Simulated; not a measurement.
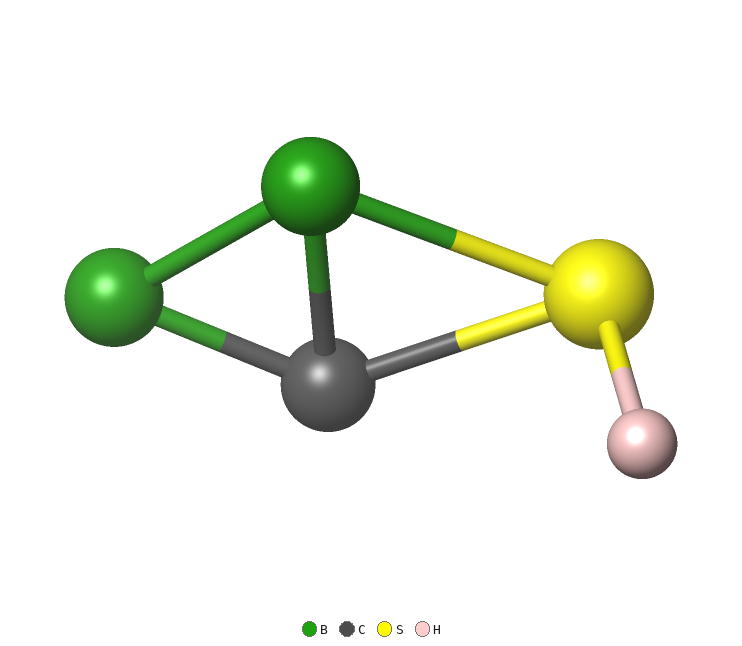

Simulated data, not a measurement (program: the program).

A ball-and-stick model of a molecule.

The species has charge +1 and is a spin singlet.

Describe the molecule.

The species is CHB₂S⁺. The point group is C1. Coordination, clear cases only: 1 S trigonal pyramidal.

The run behind this (5 atoms in its input) took 5.5 s of wall time on 2 threads of Arm Neoverse V2. The host was shared, so the time is rough. The program was a development build.
